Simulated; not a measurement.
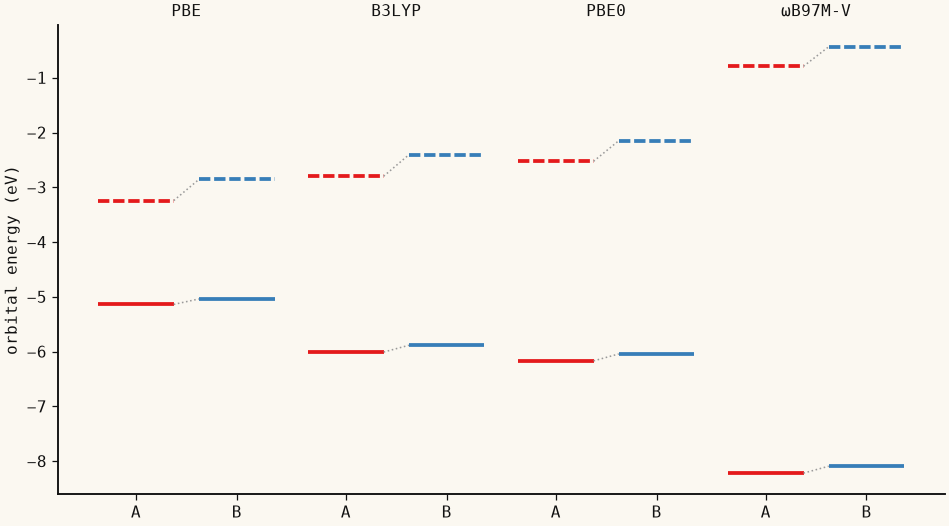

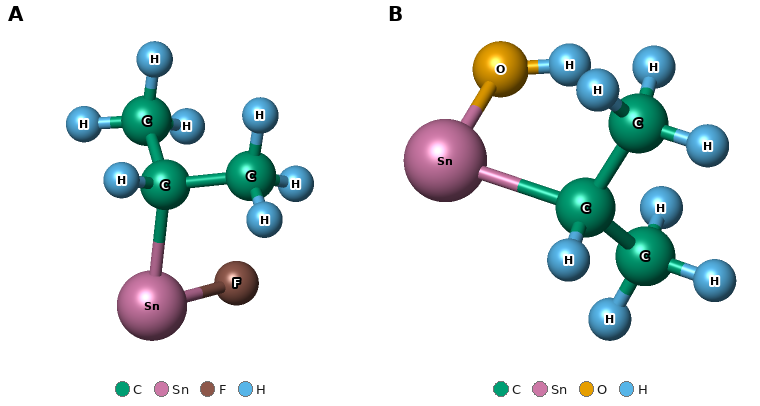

One change: A, C₃H₇FSn (SMILES C[CH](C)[Sn][F]), becomes B, C₃H₈OSn (SMILES C[CH](C)[Sn][OH]). F on Sn is replaced by OH. HOMO (solid) and LUMO (dashed) computed in def2-TZVPP at PBE0-D4/def2-TZVP geometries, both minima by their frequencies, gas phase.

Question: What does the change do to HOMO and LUMO?

Answer: PBE: the HOMO rises by 0.10 eV, the LUMO rises by 0.39 eV, and the separation goes from 1.90 to 2.18 eV. B3LYP: the HOMO rises by 0.12 eV, the LUMO rises by 0.39 eV, and the separation goes from 3.21 to 3.48 eV. PBE0: the HOMO rises by 0.13 eV, the LUMO rises by 0.38 eV, and the separation goes from 3.65 to 3.89 eV. ωB97M-V: the HOMO rises by 0.13 eV, the LUMO rises by 0.36 eV, and the separation goes from 7.43 to 7.66 eV.

Question: Do the functionals agree on the effect?

Answer: They agree on the direction for both levels; the HOMO shift lies between 0.10 and 0.13 eV and the LUMO shift between 0.36 and 0.39 eV, while the separations themselves differ by up to 5.5 eV between functionals.

Note: core potentials past krypton; spin-orbit coupling is left out, and with Sn it can shift these values; one conformer of each flexible molecule.
